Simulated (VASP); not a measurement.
# 2H-WSe₂ monolayer: electron bands

2H-WSe₂ monolayer, a = 3.279 Å in the plane. The bands below were computed with PBE in VASP (a plane-wave cutoff of 350 eV and 12 × 12 × 1 k-points). Dots are the computed points. Zero is the top of the valence band.

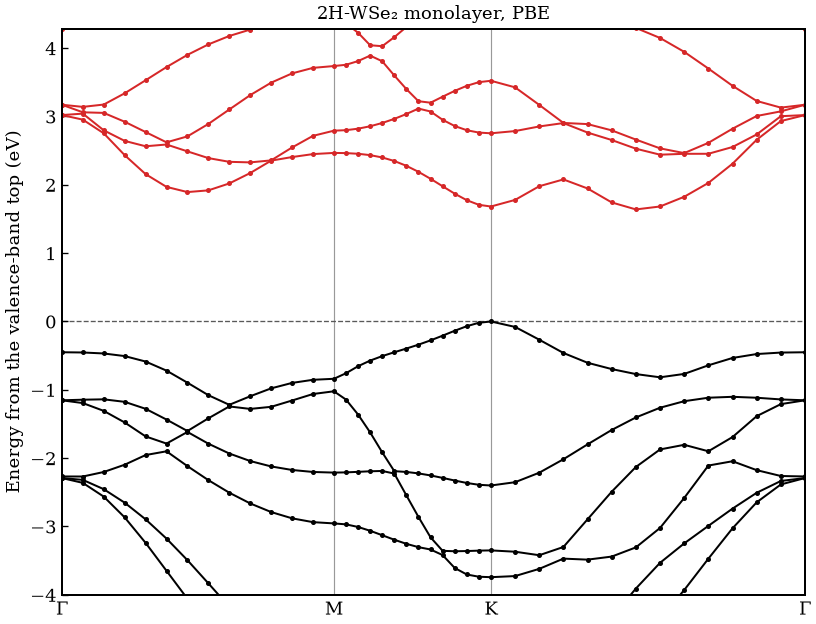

On the lines shown, the highest filled state is at K, the lowest empty one between K and Γ (about 46 % of the way from K). That makes an indirect gap of 1.64 eV. Vertical transitions start at 1.68 eV, at K. PBE as a rule gives too small a gap, so the measured one is probably larger. Spin–orbit coupling is left out.

| point | highest filled (eV) | lowest empty (eV) | difference (eV) |
| --- | --- | --- | --- |
| Γ | −0.45 | 3.02 | 3.47 |
| M | −0.84 | 2.47 | 3.31 |
| K | 0.00 | 1.68 | 1.68 |

The run (VASP, SCF and bands, PBE+D3(BJ), WSe2, 3 atoms, k-mesh 12×12×1, cutoff 350 eV) took 8.6 s on 4 MPI ranks of Intel Xeon 6975P-C (Granite Rapids), shared host.
